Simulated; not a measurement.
Ru (slab)

```xyz
9
Lattice="2.7060 0.0000 0.0000 1.3530 2.3435 0.0000 0.0000 0.0000 34.5280" Properties=species:S:1:pos:R:3 pbc="T T T"
Ru    0.0000    0.0000    8.7294
Ru    1.3530    0.7811   10.8000
Ru    0.0000    0.0000   12.9518
Ru    1.3530    0.7811   15.1160
Ru    0.0000    0.0000   17.2640
Ru    1.3530    0.7811   19.4120
Ru    0.0000    0.0000   21.5762
Ru    1.3530    0.7811   23.7280
Ru    0.0000    0.0000   25.7986
```

Computed without spin polarisation.

Computed with DFT PBE, scalar-relativistic, plane waves, PAW.

Predict the valence pseudo-density and electron localisation function between the atoms.

Answer. Ru–Ru (2.59 Å): ρ is about 0.48 e/Å³ halfway; the ELF is about 0.35 at the midpoint.
Ru–Ru (2.66 Å): ρ is about 0.42 e/Å³ halfway; the ELF is about 0.35 at the midpoint.

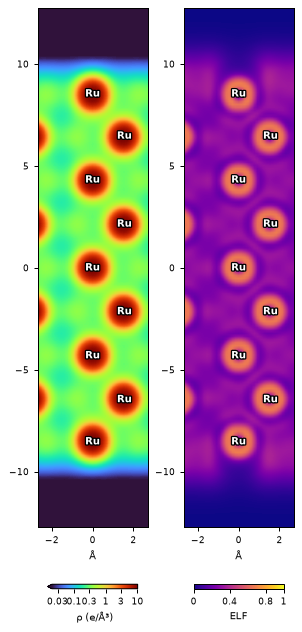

Computed valence pseudo-density and electron localisation function on the (11̄0) plane of the calculation cell, a cut from vacuum to vacuum, in this order. 

Core electrons are frozen (PAW), and the valence fields are smoothed inside the atomic spheres.

The PBE relaxation behind this (9 atoms in its input) needed 31 s on 8 threads of Arm Neoverse V1, with a peak memory of 1.4 GiB. The command was `dft run input.yaml --threads 8 --pin off --max-ram 20480MiB --backend cpu --events-out ev --progress --plain --runs-dir out`. The host was shared, so the time is rough. The program was a development build.
